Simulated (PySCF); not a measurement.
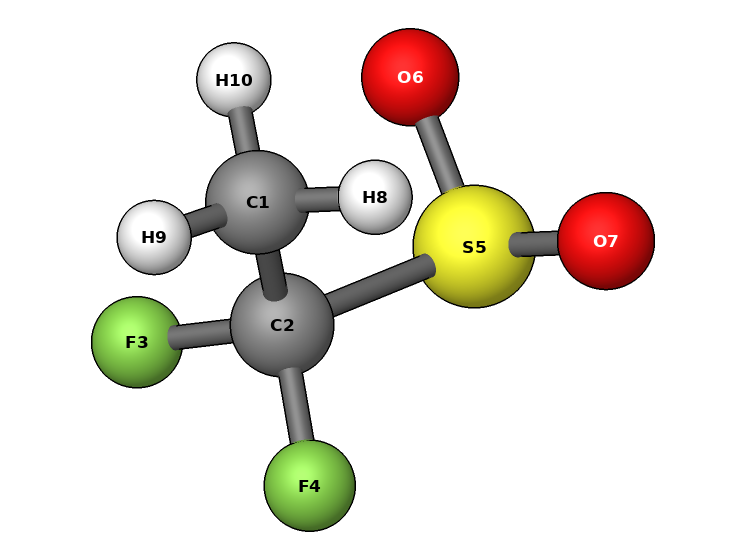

The questions are on ESP-fitted charges. Charge −1, singlet. The geometry was computed by an optimisation with GFN2-xTB. No frequency run is at hand to confirm it as a minimum. Method: PBE0/pcSseg-1, gas phase (PySCF 2.14.0).

Which atom carries the highest charge (most positive or least negative)?

Answer. C2 (0.26 e).

And the lowest?

Answer. O6, O7 (−0.48 e).

Give the ESP-fitted charges atom by atom.

| atom | value (e) |
| --- | --- |
| C1 | −0.22 |
| C2 | 0.26 |
| F3 | −0.22 |
| F4 | −0.23 |
| S5 | 0.15 |
| O6 | −0.48 |
| O7 | −0.48 |
| H8 | 0.09 |
| H9 | 0.05 |
| H10 | 0.09 |

The PBE0/pcSseg-1 NMR shielding run behind this (10 atoms in its input) took 20 s on one thread of Arm Neoverse V1, with a peak memory of 0.69 GiB. The host was shared with other jobs.
